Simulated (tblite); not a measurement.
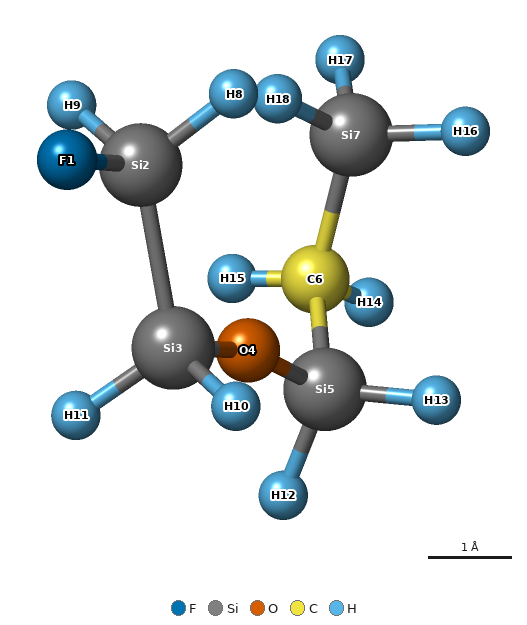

The structure (ball-and-stick view, seen at a tilt; atoms are numbered from 1 in the order of the input).

**CH11FOSi4: frequency calculation**

CH11FOSi4, SMILES F[SiH2][SiH2]O[SiH2]C[SiH3], computed with GFN2-xTB harmonic vibrations, gas phase (tblite 0.8.0).

It belongs to a series of runs on one base structure; here: H on Si replaced by CH2SiH3.

## The input
```
{"job": {"kind": "ir", "xc": "GFN2-xTB", "basis": "xTB"}, "charge": 0, "multiplicity": 1}
F     -3.689214     2.292849     0.063913
Si    -2.156394     1.770226    -0.009594
Si    -2.281247    -0.480091    -0.433506
O     -0.737794    -0.975171    -0.483447
Si     0.602445    -1.881056    -0.551232
C      2.014555    -0.737894    -1.087727
Si     2.270802     0.801220    -0.005743
H     -1.620490     2.213767     1.279547
H     -1.589708     2.641962    -1.042255
H     -2.953024    -1.296040     0.589771
H     -2.876010    -0.855379    -1.725871
H      0.364153    -2.950588    -1.523891
H      0.802988    -2.423508     0.792672
H      2.936010    -1.319568    -1.104586
H      1.842668    -0.416251    -2.115780
H      2.595477     0.401635     1.367194
H      3.395659     1.576598    -0.546362
H      1.070365     1.643607    -0.004280
```

The first line tells a small driver script what to run in tblite; the rest is the geometry in Å.

Run on 1 CPU thread, shared host.

Run as:
```bash
OMP_NUM_THREADS=1 python <driver script> task.json out
```

## The program's output
```
mode    cm-1     km/mol
  1       9.3      0.16
  2      18.5      0.06
  3      37.8      0.04
  4      53.5      1.89
  5      59.2      2.57
  6     102.2      2.05
  7     123.7      6.44
  8     144.3      6.57
  9     169.2      1.34
 10     229.6      5.65
 11     353.3     54.80
 12     463.9     10.31
 13     471.0     32.18
 14     480.6     10.07
 15     493.5     19.31
 16     517.3     37.53
 17     558.4     21.46
 18     590.8      3.51
 19     601.2     40.61
 20     620.3     54.23
 21     656.2     97.48
 22     688.9    612.59
 23     705.2    119.35
 24     743.2     46.00
 25     774.1    234.65
 26     779.2     38.75
 27     784.1    538.06
 28     787.4    543.83
 29     796.1    137.07
 30     805.1    297.16
 31     810.1    405.42
 32     830.5     99.95
 33     837.1      4.99
 34    1021.3      0.32
 35    1095.0    732.96
 36    1140.5     95.27
 37    1456.6      0.47
 38    2153.4    244.65
 39    2186.4    162.47
 40    2215.0    379.27
 41    2221.1    221.97
 42    2226.8    406.35
 43    2234.1    398.17
 44    2241.3    411.64
 45    2250.9    149.85
 46    2259.1    390.90
 47    2969.4     42.37
 48    2986.4     29.34
```

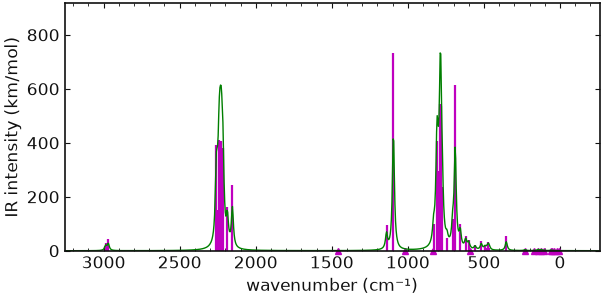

Harmonic infrared spectrum, unscaled: sticks (degenerate modes added up, dark ones marked on the axis) with a Lorentzian envelope of 16 cm⁻¹ full width, scaled to the tallest stick. 48 modes from 9 to 2986 cm⁻¹, none imaginary. The strongest line is at 1095 cm⁻¹ (733 km/mol).

## Results in brief

```json
{"quantity": "outcome", "value": "converged"}
{"quantity": "total energy", "value": "−643.1514 eV"}
{"quantity": "zero-point energy", "value": "66.8350 kcal/mol"}
{"quantity": "wall time", "value": "1.6 s"}
{"quantity": "peak memory", "value": "0.18 GiB"}
```

Hardware used: one thread of Arm Neoverse N1. The machine was shared with other jobs.
